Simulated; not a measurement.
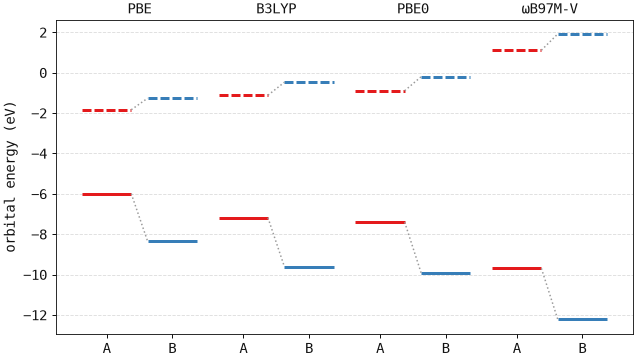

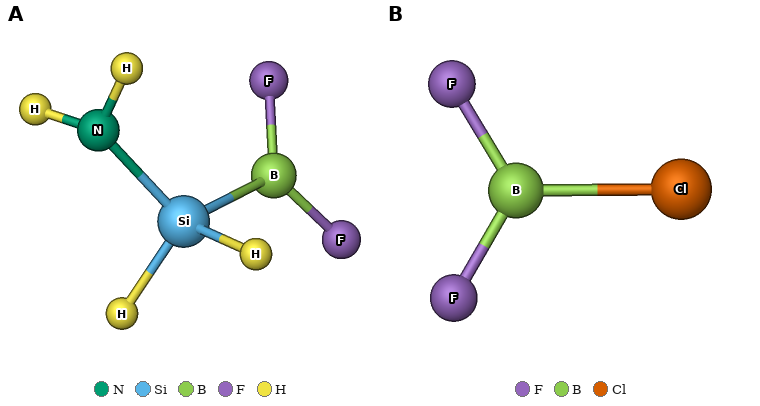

One change: A, BSiNH₄F₂ (SMILES N[SiH2]B(F)F), becomes B, BClF₂ (SMILES FB(F)Cl). SiNH₄ (bound through Si) on B is replaced by Cl. HOMO (solid) and LUMO (dashed) computed in def2-TZVPP at PBE0-D4/def2-TZVP geometries, both minima by their frequencies, gas phase. Empty levels above zero depend strongly on the basis.

**What does the change do to HOMO and LUMO?**

PBE: the HOMO falls by 2.36 eV, the LUMO rises by 0.57 eV, and the separation goes from 4.16 to 7.09 eV. B3LYP: the HOMO falls by 2.42 eV, the LUMO rises by 0.64 eV, and the separation goes from 6.07 to 9.13 eV. PBE0: the HOMO falls by 2.50 eV, the LUMO rises by 0.69 eV, and the separation goes from 6.51 to 9.71 eV. ωB97M-V: the HOMO falls by 2.53 eV, the LUMO rises by 0.81 eV, and the separation goes from 10.80 to 14.14 eV.

**Do the functionals agree on the effect?**

They agree on the direction for both levels; the HOMO shift lies between −2.53 and −2.36 eV and the LUMO shift between 0.57 and 0.81 eV, while the separations themselves differ by up to 7.1 eV between functionals.

Note: one conformer of each flexible molecule.
